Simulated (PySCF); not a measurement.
## CH₈OSi₂: geometry relaxation

- system: CH₈OSi₂, SMILES C[SiH](O)[SiH3]
- method: PBE0-D3(BJ)/def2-SVPD geometry optimisation, gas phase (PySCF 2.14.0)

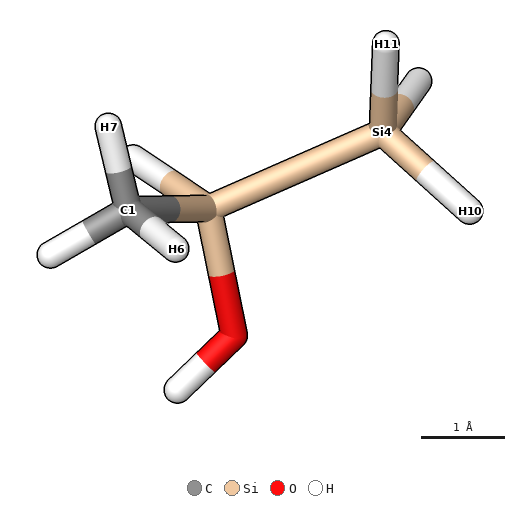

Fig. 1: The structure as given in the input (stick view, seen at a tilt; atoms are numbered from 1 in the order of the input). Bond lengths as drawn: C–H 1.09 Å, C–Si 1.91 Å, H–O 0.95 Å, H–Si 1.47 to 1.48 Å, O–Si 1.64 Å and Si–Si 2.30 Å.

Summary

```json
{"quantity": "outcome", "value": "converged"}
{"quantity": "total energy", "value": "−696.541913 hartree"}
{"quantity": "dipole moment", "value": "1.77 D"}
{"quantity": "point group", "value": "C1"}
{"quantity": "hardware", "value": "1 CPU thread, shared host"}
{"quantity": "wall time", "value": "1.7 min"}
{"quantity": "peak memory", "value": "0.66 GiB"}
```

The input
```
{"job": {"xc": "PBE0", "basis": "def2-SVPD", "d3": "d3bj", "grid": 2, "kind": "geom"}, "charge": 0, "multiplicity": 1}
C      1.210382    -0.225343     1.243420
Si    -0.060504    -0.640930    -0.115610
O      0.705711    -0.919199    -1.533855
Si    -1.484248     1.090964    -0.636886
H      1.934433    -1.025568     1.381526
H      1.766248     0.678132     1.004516
H      0.723418    -0.062691     2.199634
H     -0.694302    -1.905657     0.307492
H      1.430102    -1.535554    -1.607381
H     -0.981975     1.998757    -1.672998
H     -1.758679     1.929097     0.538009
H     -2.790585     0.617992    -1.107865
```

The first line tells a small driver script what to run in PySCF; the rest is the geometry in Å.

Run as:
```bash
OMP_NUM_THREADS=1 python <driver script> task.json out
```

Log
```
step   0  E = -696.53551446  max force = 0.029496
step   1  E = -696.54100991  max force = 0.002364
step   2  E = -696.54126146  max force = 0.001187
step   3  E = -696.54134123  max force = 0.000597
step   4  E = -696.54139107  max force = 0.000654
step   5  E = -696.54153225  max force = 0.001584
step   6  E = -696.54166813  max force = 0.001830
step   7  E = -696.54178242  max force = 0.001266
step   8  E = -696.54185382  max force = 0.000578
step   9  E = -696.54188612  max force = 0.000564
step  10  E = -696.54190352  max force = 0.000399
step  11  E = -696.54191280  max force = 0.000324
optimisation converged
```

Trajectory as extended XYZ (Å, eV, eV/Å), 12 frames, from step=0 to step=11
```
12
Properties=species:S:1:pos:R:3:forces:R:3 step=0 energy=-18953.69676
C     1.2104   -0.2253    1.2434   -0.5480   0.0638  -0.5773
Si   -0.0605   -0.6409   -0.1156    0.6484  -0.0024   1.4946
O     0.7057   -0.9192   -1.5339    0.5811  -0.0240  -1.5168
Si   -1.4843    1.0910   -0.6369   -0.3643   0.1938   0.1178
H     1.9344   -1.0256    1.3815    0.2129  -0.4171  -0.0343
H     1.7663    0.6781    1.0045    0.2083   0.3947  -0.1356
H     0.7234   -0.0627    2.1996   -0.2928   0.0670   0.4724
H    -0.6943   -1.9057    0.3075   -0.4710  -0.2360   0.1900
H     1.4301   -1.5355   -1.6074    0.1338  -0.1812   0.0334
H    -0.9820    1.9988   -1.6730    0.4111   0.2018  -0.3868
H    -1.7587    1.9291    0.5380   -0.0518   0.2429   0.5201
H    -2.7906    0.6180   -1.1079   -0.4678  -0.3032  -0.1776
12
Properties=species:S:1:pos:R:3:forces:R:3 step=1 energy=-18953.84630
C     1.2079   -0.1167    1.2008    0.1216  -0.1160   0.0407
Si   -0.0025   -0.6667   -0.1252   -0.0931   0.0788   0.0244
O     0.7678   -0.9747   -1.5974   -0.1016   0.0677   0.1124
Si   -1.5668    1.0315   -0.5668    0.0611  -0.0353  -0.0665
H     1.9633   -0.8987    1.3841   -0.0116   0.0421   0.0100
H     1.7378    0.8075    0.9266   -0.0313  -0.0123  -0.0467
H     0.6857    0.0636    2.1539   -0.0395  -0.0147  -0.0448
H    -0.7190   -1.8966    0.3561    0.0969  -0.0127  -0.0058
H     1.4476   -1.6506   -1.6206    0.0107  -0.0436   0.0086
H    -0.9801    1.9403   -1.5981   -0.0628   0.0645   0.0053
H    -1.8414    1.8210    0.6763    0.0245  -0.0240  -0.0098
H    -2.8685    0.4882   -1.0622    0.0250   0.0055  -0.0279
12
Properties=species:S:1:pos:R:3:forces:R:3 step=2 energy=-18953.85314
C     1.2152   -0.1226    1.2022    0.0610  -0.0474   0.0186
Si   -0.0047   -0.6620   -0.1170   -0.0484   0.0393   0.0174
O     0.7589   -0.9715   -1.5883   -0.0096   0.0164   0.0022
Si   -1.5654    1.0347   -0.5747    0.0415  -0.0114  -0.0390
H     1.9723   -0.9016    1.3852   -0.0113   0.0116  -0.0005
H     1.7394    0.8019    0.9200   -0.0118   0.0053  -0.0122
H     0.6900    0.0578    2.1529   -0.0155   0.0069  -0.0066
H    -0.7042   -1.8995    0.3628    0.0248  -0.0138   0.0144
H     1.4336   -1.6535   -1.6115   -0.0138  -0.0149  -0.0018
H    -0.9959    1.9660   -1.5965   -0.0254   0.0211   0.0159
H    -1.8473    1.8117    0.6729   -0.0010  -0.0057   0.0123
H    -2.8603    0.4866   -1.0804    0.0095  -0.0074  -0.0207
12
Properties=species:S:1:pos:R:3:forces:R:3 step=3 energy=-18953.85532
C     1.2227   -0.1249    1.2040    0.0023   0.0076  -0.0101
Si   -0.0050   -0.6573   -0.1113   -0.0031  -0.0022   0.0145
O     0.7504   -0.9695   -1.5854    0.0245   0.0011  -0.0307
Si   -1.5630    1.0370   -0.5794    0.0011   0.0035   0.0042
H     1.9786   -0.9039    1.3868   -0.0031  -0.0065  -0.0019
H     1.7446    0.7991    0.9159    0.0022   0.0035   0.0062
H     0.6963    0.0592    2.1533    0.0017   0.0082   0.0031
H    -0.6957   -1.8992    0.3703   -0.0068   0.0037   0.0163
H     1.4149   -1.6614   -1.6124   -0.0161  -0.0089  -0.0069
H    -1.0039    1.9902   -1.5859    0.0070   0.0037   0.0118
H    -1.8611    1.7982    0.6748   -0.0144  -0.0065   0.0054
H    -2.8471    0.4805   -1.1031    0.0047  -0.0073  -0.0118
12
Properties=species:S:1:pos:R:3:forces:R:3 step=4 energy=-18953.85667
C     1.2295   -0.1244    1.2040   -0.0229   0.0336  -0.0246
Si   -0.0039   -0.6533   -0.1077    0.0218  -0.0211  -0.0014
O     0.7441   -0.9689   -1.5852    0.0295  -0.0025  -0.0244
Si   -1.5616    1.0384   -0.5799   -0.0213   0.0071   0.0233
H     1.9826   -0.9054    1.3873    0.0021  -0.0114   0.0000
H     1.7524    0.7980    0.9121    0.0096  -0.0011   0.0106
H     0.7036    0.0650    2.1527    0.0082   0.0037   0.0067
H    -0.6923   -1.8955    0.3773   -0.0167   0.0108   0.0150
H     1.3958   -1.6727   -1.6177   -0.0155  -0.0060  -0.0073
H    -1.0035    2.0110   -1.5677    0.0215  -0.0022   0.0093
H    -1.8824    1.7814    0.6798   -0.0189  -0.0074   0.0008
H    -2.8326    0.4743   -1.1272    0.0027  -0.0034  -0.0079
12
Properties=species:S:1:pos:R:3:forces:R:3 step=5 energy=-18953.86051
C     1.2525   -0.1188    1.2004   -0.0661   0.0815  -0.0477
Si    0.0014   -0.6411   -0.0973    0.0672  -0.0546  -0.0477
O     0.7258   -0.9690   -1.5859    0.0265  -0.0078   0.0110
Si   -1.5598    1.0417   -0.5762   -0.0652   0.0069   0.0544
H     1.9950   -0.9082    1.3869    0.0123  -0.0169   0.0051
H     1.7830    0.7953    0.8959    0.0221  -0.0129   0.0130
H     0.7316    0.0893    2.1482    0.0195  -0.0096   0.0123
H    -0.6856   -1.8794    0.4005   -0.0283   0.0209   0.0099
H     1.3280   -1.7146   -1.6379   -0.0099   0.0020  -0.0052
H    -0.9926    2.0785   -1.4898    0.0466  -0.0094   0.0047
H    -1.9685    1.7153    0.6976   -0.0226  -0.0085  -0.0092
H    -2.7792    0.4590   -1.2148   -0.0020   0.0083  -0.0008
12
Properties=species:S:1:pos:R:3:forces:R:3 step=6 energy=-18953.86421
C     1.2781   -0.1089    1.1917   -0.0765   0.0941  -0.0476
Si    0.0082   -0.6296   -0.0877    0.0734  -0.0652  -0.0746
O     0.7083   -0.9724   -1.5862    0.0140  -0.0105   0.0426
Si   -1.5613    1.0431   -0.5659   -0.0782   0.0013   0.0548
H     2.0085   -0.9080    1.3833    0.0164  -0.0154   0.0072
H     1.8202    0.7929    0.8714    0.0235  -0.0178   0.0074
H     0.7668    0.1213    2.1397    0.0226  -0.0171   0.0133
H    -0.6811   -1.8604    0.4265   -0.0237   0.0203   0.0037
H     1.2478   -1.7627   -1.6596   -0.0003   0.0083  -0.0009
H    -0.9740    2.1505   -1.3783    0.0508  -0.0080   0.0037
H    -2.0792    1.6264    0.7128   -0.0160  -0.0074  -0.0130
H    -2.7107    0.4559   -1.3200   -0.0061   0.0175   0.0033
12
Properties=species:S:1:pos:R:3:forces:R:3 step=7 energy=-18953.86732
C     1.2956   -0.0969    1.1789   -0.0493   0.0627  -0.0213
Si    0.0129   -0.6252   -0.0834    0.0360  -0.0476  -0.0651
O     0.6995   -0.9806   -1.5854   -0.0026  -0.0079   0.0486
Si   -1.5665    1.0412   -0.5522   -0.0475  -0.0034   0.0254
H     2.0182   -0.9022    1.3764    0.0115  -0.0067   0.0038
H     1.8475    0.7930    0.8434    0.0125  -0.0125  -0.0020
H     0.7958    0.1510    2.1287    0.0159  -0.0137   0.0076
H    -0.6794   -1.8483    0.4454   -0.0053   0.0088  -0.0006
H     1.1889   -1.8014   -1.6727    0.0087   0.0083   0.0024
H    -0.9522    2.2012   -1.2664    0.0305  -0.0024   0.0047
H    -2.1743    1.5435    0.7208   -0.0030  -0.0058  -0.0064
H    -2.6540    0.4726   -1.4058   -0.0074   0.0202   0.0029
12
Properties=species:S:1:pos:R:3:forces:R:3 step=8 energy=-18953.86926
C     1.2975   -0.0872    1.1669   -0.0085   0.0142   0.0104
Si    0.0126   -0.6303   -0.0861   -0.0113  -0.0145  -0.0297
O     0.7012   -0.9909   -1.5847   -0.0140  -0.0045   0.0254
Si   -1.5722    1.0372   -0.5414   -0.0003  -0.0069  -0.0059
H     2.0209   -0.8917    1.3682    0.0028   0.0026  -0.0017
H     1.8516    0.7971    0.8208   -0.0012  -0.0023  -0.0081
H     0.8060    0.1680    2.1190    0.0047  -0.0038   0.0000
H    -0.6790   -1.8501    0.4505    0.0109  -0.0031  -0.0011
H     1.1767   -1.8196   -1.6730    0.0119   0.0049   0.0028
H    -0.9318    2.2170   -1.1997    0.0035   0.0023   0.0048
H    -2.2149    1.4994    0.7290    0.0055  -0.0049   0.0046
H    -2.6369    0.4991   -1.4416   -0.0040   0.0160  -0.0015
12
Properties=species:S:1:pos:R:3:forces:R:3 step=9 energy=-18953.87014
C     1.2920   -0.0815    1.1591    0.0134  -0.0129   0.0206
Si    0.0097   -0.6383   -0.0906   -0.0290   0.0056   0.0012
O     0.7046   -0.9992   -1.5849   -0.0153  -0.0057  -0.0017
Si   -1.5747    1.0336   -0.5357    0.0205  -0.0064  -0.0165
H     2.0207   -0.8813    1.3617   -0.0015   0.0056  -0.0036
H     1.8421    0.8026    0.8062   -0.0073   0.0040  -0.0069
H     0.8043    0.1750    2.1126   -0.0025   0.0027  -0.0038
H    -0.6768   -1.8595    0.4489    0.0132  -0.0059  -0.0004
H     1.1873   -1.8241   -1.6688    0.0110   0.0042   0.0022
H    -0.9182    2.2172   -1.1717   -0.0087   0.0043   0.0040
H    -2.2179    1.4820    0.7391    0.0061  -0.0041   0.0088
H    -2.6415    0.5215   -1.4481    0.0002   0.0086  -0.0038
12
Properties=species:S:1:pos:R:3:forces:R:3 step=10 energy=-18953.87062
C     1.2873   -0.0776    1.1535    0.0176  -0.0198   0.0136
Si    0.0068   -0.6452   -0.0938   -0.0205   0.0099   0.0159
O     0.7047   -1.0056   -1.5860   -0.0125  -0.0077  -0.0169
Si   -1.5750    1.0307   -0.5319    0.0184  -0.0014  -0.0127
H     2.0216   -0.8722    1.3569   -0.0022   0.0048  -0.0024
H     1.8313    0.8078    0.7943   -0.0072   0.0054  -0.0022
H     0.8015    0.1801    2.1075   -0.0052   0.0041  -0.0037
H    -0.6726   -1.8691    0.4480    0.0069  -0.0034   0.0000
H     1.1962   -1.8257   -1.6665    0.0090   0.0056   0.0023
H    -0.9097    2.2193   -1.1494   -0.0090   0.0036   0.0028
H    -2.2164    1.4658    0.7485    0.0026  -0.0027   0.0066
H    -2.6439    0.5398   -1.4532    0.0021   0.0016  -0.0034
12
Properties=species:S:1:pos:R:3:forces:R:3 step=11 energy=-18953.87087
C     1.2850   -0.0758    1.1499    0.0105  -0.0133   0.0007
Si    0.0047   -0.6497   -0.0953   -0.0016   0.0060   0.0141
O     0.7021   -1.0095   -1.5881   -0.0113  -0.0064  -0.0166
Si   -1.5743    1.0288   -0.5293    0.0064   0.0030  -0.0032
H     2.0235   -0.8661    1.3537   -0.0006   0.0022   0.0001
H     1.8234    0.8114    0.7864   -0.0035   0.0035   0.0020
H     0.7995    0.1831    2.1037   -0.0042   0.0017  -0.0014
H    -0.6687   -1.8760    0.4482   -0.0012   0.0006   0.0001
H     1.2014   -1.8250   -1.6666    0.0086   0.0052   0.0022
H    -0.9064    2.2235   -1.1320   -0.0037   0.0015   0.0019
H    -2.2161    1.4518    0.7553   -0.0014  -0.0015   0.0017
H    -2.6425    0.5514   -1.4583    0.0020  -0.0026  -0.0017
```

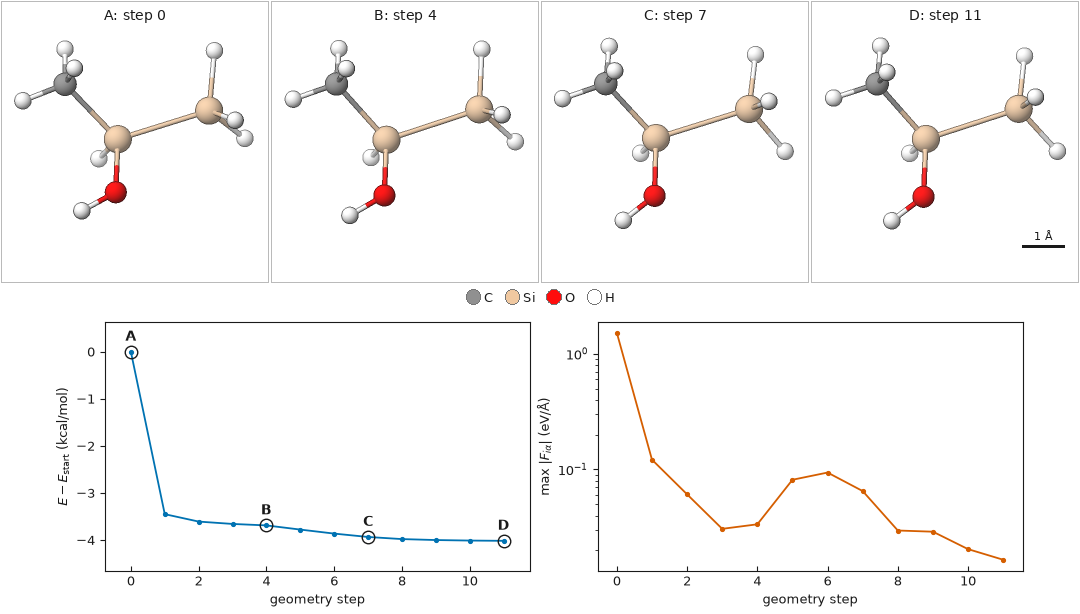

Fig. 2: Frames of the relaxation (ball-and-stick view, seen on its broad side) above the curves, on which the letters mark them (steps are counted from 0).

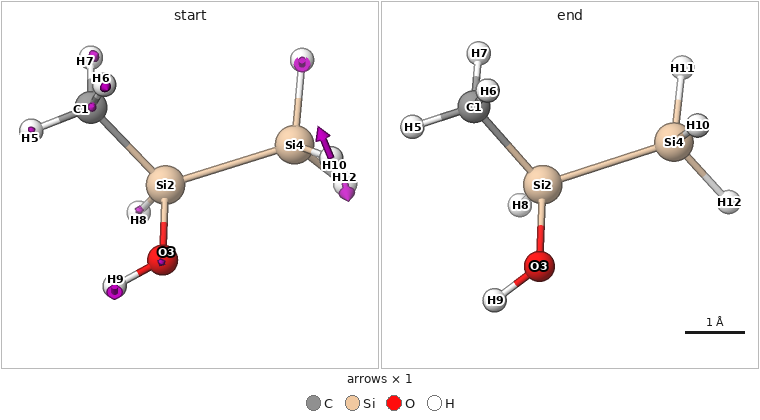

Fig. 3: Before (left) and after (right) the relaxation, at one scale (ball-and-stick view, seen on its broad side). The pink arrows give the displacements, at true length. H10 moves most after the best rigid fit: 0.61 Å. Largest moves by element: H 0.61 Å, C 0.13 Å, O 0.13 Å, Si 0.06 Å. Distances before and after: Si2–O3 1.636 → 1.686 Å, Si2–Si4 2.302 → 2.345 Å, C1–Si2 1.907 → 1.876 Å, Si4–H10 1.466 → 1.496 Å. Among the angles that change: Si4–Si2–H8 116.4° → 110.5°, Si2–Si4–H10 114.5° → 110.2°, Si2–O3–H9 122.2° → 118.0°. Over 11 geometry steps the energy falls by 4.02 kcal/mol. The largest force component goes from 1.5 to 0.017 eV/Å. (Atoms are counted from 1 in the order of the input.)

Hardware: one thread of Intel Xeon Platinum 8488C. The machine was shared with other jobs.
